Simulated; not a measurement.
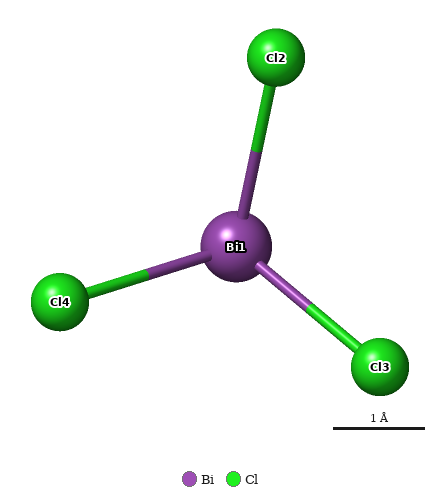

Fig. 1: The input geometry (ball-and-stick view, seen on its broad side; atoms are numbered from 1 in the order of the input). Sticks mark near contacts.

# Run report: BiCl3, geometry relaxation

- system: BiCl3
- method: RKS PBE0-D4/def2-SVPD

Figures and captions count atoms from 1; the log counts them from 0 in places.

Input:
```yaml
crystal:
  periodic: [false, false, false]
  atoms:
    - { symbol: Bi, position_ang: [-0.00484, 0.00549, 0.99073] }
    - { symbol: Cl, position_ang: [2.0913, -0.02972, -0.31988] }
    - { symbol: Cl, position_ang: [-1.01888, 1.82217, -0.34522] }
    - { symbol: Cl, position_ang: [-1.06758, -1.79794, -0.32563] }
basis:
  gaussian: { orbitals: def2-SVPD }
hamiltonian:
  xc: pbe0
  dispersion: d4
output:
  forces: true
relax:
  f_tol: 0.003
  max_steps: 120
```

Run on 1 thread of Arm Neoverse V1, 24 GiB of memory available, shared host.

Launched with:
```bash
dft run input.yaml --threads 1 --pin off --max-ram 2560MiB --backend cpu --events-out ev --progress --plain --runs-dir out
```

Output:
```
The last accepted step is kept in [file] (removed where the run ends without a failure and the disk answers)
Engine: dft, aarch64-unknown-linux-gnu
Functional definition: PBE0
  parameter a = 0.25
  parameter kappa = 0.804
  parameter beta = 0.06672455060314922
  exchange = (1 - a)*pbe_x(kappa = kappa, mu = beta*pi^2/3) + a*exact_x
  correlation = pbe_c(beta = beta)
1238 factors; integrals over basis functions are off by at most 1.0e-4 eV
mean field evaluation 1: about -43385.3264 eV, gradient 3.0e1 eV
mean field evaluation 2: about -43378.8756 eV, gradient 5.6e1 eV
mean field evaluation 4: about -43388.3648 eV, gradient 1.1e0 eV
mean field evaluation 8: about -43388.4117 eV, gradient 1.9e-2 eV
mean field -43388.41168529 eV, -1594.4947197127 hartree, gradient 1.4e-5 eV, S^2 0.000000; 0 other end points of the search recorded, 0 dependent functions left out
the calculation of the forces begins
reference -43388.41171949 eV, -1594.4947209696 hartree; 37, 37 occupied and 76, 76 virtual orbitals, 1238 factors
relax step   1: F+E_penalty+E_count = -43388.57214503 eV  Δ(F+E_penalty+E_count) = +0.000e0 eV  max|allowed force component| = 6.208e-1 eV/Å  Δτ_max = 0.0000 Å  (26 SCF iters, accepted)
these checks for a lower state are left out or cut short: starts, cluster_reference, orbital_swaps, neighbouring_geometries, increment
1238 factors; integrals over basis functions are off by at most 1.0e-4 eV
mean field evaluation 16: about -43388.1598 eV, gradient 1.5e1 eV
mean field -43388.43157421 eV, -1594.4954506170 hartree, gradient 1.4e-5 eV, S^2 0.000000; 0 other end points of the search recorded, 0 dependent functions left out
the calculation of the forces begins
reference -43388.43160915 eV, -1594.4954519011 hartree; 37, 37 occupied and 76, 76 virtual orbitals, 1238 factors
relax step   2: F+E_penalty+E_count = -43388.58416457 eV  Δ(F+E_penalty+E_count) = -1.202e-2 eV  max|allowed force component| = 3.404e-1 eV/Å  Δτ_max = 0.1785 Å  (34 SCF iters, accepted)
these checks for a lower state are left out or cut short: starts, cluster_reference, orbital_swaps, neighbouring_geometries, increment
1238 factors; integrals over basis functions are off by at most 9.5e-5 eV
mean field -43388.45590325 eV, -1594.4963446926 hartree, gradient 1.8e-5 eV, S^2 0.000000; 0 other end points of the search recorded, 0 dependent functions left out
the calculation of the forces begins
reference -43388.45593790 eV, -1594.4963459662 hartree; 37, 37 occupied and 76, 76 virtual orbitals, 1238 factors
relax step   3: F+E_penalty+E_count = -43388.61196580 eV  Δ(F+E_penalty+E_count) = -2.780e-2 eV  max|allowed force component| = 3.608e-2 eV/Å  Δτ_max = 0.0751 Å  (28 SCF iters, accepted)
these checks for a lower state are left out or cut short: starts, cluster_reference, orbital_swaps, neighbouring_geometries, increment
1238 factors; integrals over basis functions are off by at most 9.6e-5 eV
mean field evaluation 32: about -43388.4138 eV, gradient 2.1e-3 eV
mean field -43388.45575353 eV, -1594.4963391907 hartree, gradient 1.5e-5 eV, S^2 0.000000; 0 other end points of the search recorded, 0 dependent functions left out
the calculation of the forces begins
reference -43388.45578814 eV, -1594.4963404627 hartree; 37, 37 occupied and 76, 76 virtual orbitals, 1238 factors
relax step   4: F+E_penalty+E_count = -43388.61229269 eV  Δ(F+E_penalty+E_count) = -3.269e-4 eV  max|allowed force component| = 3.702e-3 eV/Å  Δτ_max = 0.0095 Å  (29 SCF iters, accepted)
these checks for a lower state are left out or cut short: starts, cluster_reference, orbital_swaps, neighbouring_geometries, increment
1238 factors; integrals over basis functions are off by at most 9.6e-5 eV
mean field -43388.45580358 eV, -1594.4963410299 hartree, gradient 3.2e-5 eV, S^2 0.000000; 0 other end points of the search recorded, 0 dependent functions left out
the calculation of the forces begins
reference -43388.45583820 eV, -1594.4963423020 hartree; 37, 37 occupied and 76, 76 virtual orbitals, 1238 factors
relax step   5: F+E_penalty+E_count = -43388.61228793 eV  Δ(F+E_penalty+E_count) = +4.761e-6 eV  max|allowed force component| = 1.560e-2 eV/Å  Δτ_max = 0.0009 Å  (21 SCF iters, rejected (line search))
these checks for a lower state are left out or cut short: starts, cluster_reference, orbital_swaps, neighbouring_geometries, increment
1238 factors; integrals over basis functions are off by at most 9.6e-5 eV
mean field -43388.45578315 eV, -1594.4963402791 hartree, gradient 2.3e-5 eV, S^2 0.000000; 0 other end points of the search recorded, 0 dependent functions left out
the calculation of the forces begins
reference -43388.45581776 eV, -1594.4963415511 hartree; 37, 37 occupied and 76, 76 virtual orbitals, 1238 factors
relax step   6: F+E_penalty+E_count = -43388.61229602 eV  Δ(F+E_penalty+E_count) = -3.329e-6 eV  max|allowed force component| = 1.868e-3 eV/Å  Δτ_max = 0.0005 Å  (20 SCF iters, accepted)
```

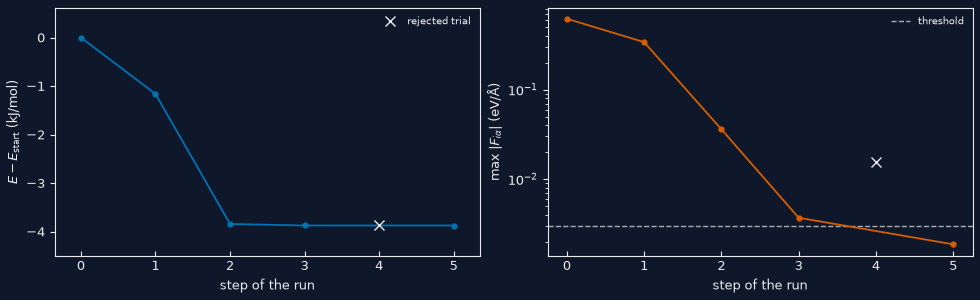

Fig. 2: Progress of the relaxation, step by step (the first geometry is step 0 here and step 1 in the log).

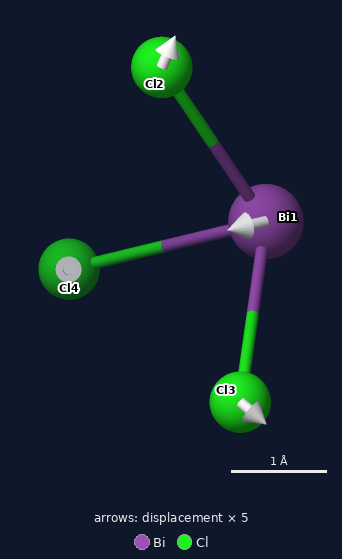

Fig. 3: The starting structure with the displacements as white arrows, magnified 5 times (ball-and-stick view, seen at a tilt). The two geometries are laid on each other by the best rigid fit. The energy falls by 3.87 kJ/mol in 5 geometry steps. The largest force component goes from 0.62 to 0.0019 eV/Å. The line search rejected the trial step at point 4 (counted from 0) and went back. The atom that moves furthest after the best rigid fit is Bi1 (0.094 Å). By element the largest moves are Bi 0.094 Å, Cl 0.075 Å. Among the contacts that change: Bi1–Cl2 2.472 → 2.467 Å. Among the angles that change: Cl2–Bi1–Cl3 94.1° → 98.5°. (Atoms are counted from 1 in the order of the input.)

```
1238 factors; integrals over basis functions are off by at most 9.6e-5 eV
mean field -43388.45578315 eV, -1594.4963402791 hartree, gradient 2.3e-5 eV, S^2 0.000000; 1 other end points of the search recorded, 0 dependent functions left out
the calculation of the forces begins
reference -43388.45581776 eV, -1594.4963415511 hartree; 37, 37 occupied and 76, 76 virtual orbitals, 1238 factors
Total energy: -43388.61233063 eV, -1594.5020932930 hartree
Atom 0 at    -0.004378     0.004916     0.896369 Å, force     0.000135     0.000071     0.000621 eV/Å
Atom 1 at     2.159508    -0.030529    -0.288087 Å, force     0.001868    -0.000026    -0.000147 eV/Å
Atom 2 at    -1.052500     1.881705    -0.314274 Å, force    -0.000958     0.001719    -0.000224 eV/Å
Atom 3 at    -1.102631    -1.856092    -0.294009 Å, force    -0.001045    -0.001764    -0.000250 eV/Å
Dipole moment:    -0.004176     0.004672     0.852870 e Å
```

Trajectory as extended XYZ (Å, eV, eV/Å), 6 frames, from step=1 to step=6:
```
4
Properties=species:S:1:pos:R:3:forces:R:3 step=1 energy=-43388.57214
Bi   -0.0048    0.0055    0.9907    0.0008  -0.0054  -0.6208
Cl    2.0913   -0.0297   -0.3199    0.0240   0.0007   0.2061
Cl   -1.0189    1.8222   -0.3452   -0.0128   0.0214   0.2065
Cl   -1.0676   -1.7979   -0.3256   -0.0121  -0.0168   0.2082
4
Properties=species:S:1:pos:R:3:forces:R:3 step=2 energy=-43388.58417
Bi   -0.0039    0.0044    0.8122    0.0006   0.0033   0.3404
Cl    2.2246   -0.0313   -0.2597   -0.0872   0.0006  -0.1132
Cl   -1.0846    1.9384   -0.2867    0.0428  -0.0758  -0.1128
Cl   -1.1361   -1.9116   -0.2658    0.0439   0.0718  -0.1144
4
Properties=species:S:1:pos:R:3:forces:R:3 step=3 energy=-43388.61197
Bi   -0.0043    0.0049    0.8873   -0.0003   0.0002   0.0361
Cl    2.1671   -0.0306   -0.2850   -0.0113   0.0001  -0.0121
Cl   -1.0562    1.8882   -0.3113    0.0057  -0.0099  -0.0119
Cl   -1.1065   -1.8625   -0.2910    0.0059   0.0096  -0.0120
4
Properties=species:S:1:pos:R:3:forces:R:3 step=4 energy=-43388.61229
Bi   -0.0044    0.0049    0.8967    0.0003   0.0002   0.0014
Cl    2.1591   -0.0305   -0.2882    0.0037  -0.0001  -0.0003
Cl   -1.0523    1.8813   -0.3144   -0.0019   0.0034  -0.0005
Cl   -1.1024   -1.8557   -0.2941   -0.0021  -0.0035  -0.0006
4
Properties=species:S:1:pos:R:3:forces:R:3 step=5 energy=-43388.61229 accepted=F
Bi   -0.0043    0.0049    0.8969   -0.0010  -0.0006  -0.0156
Cl    2.1599   -0.0305   -0.2882   -0.0057   0.0001   0.0048
Cl   -1.0527    1.8821   -0.3145    0.0032  -0.0056   0.0053
Cl   -1.1029   -1.8565   -0.2942    0.0036   0.0061   0.0055
4
Properties=species:S:1:pos:R:3:forces:R:3 step=6 energy=-43388.61230
Bi   -0.0044    0.0049    0.8964    0.0001   0.0001   0.0006
Cl    2.1595   -0.0305   -0.2881    0.0019   0.0000  -0.0001
Cl   -1.0525    1.8817   -0.3143   -0.0010   0.0017  -0.0002
Cl   -1.1026   -1.8561   -0.2940   -0.0010  -0.0018  -0.0003
```

Summary:

- outcome: converged
- total energy: −43388.6123 eV
- mean-field energy: −43388.4558 eV
- largest force (length of the vector) at the end: 0.002 eV/Å
- wall time: 49 s
- peak memory: 0.29 GiB
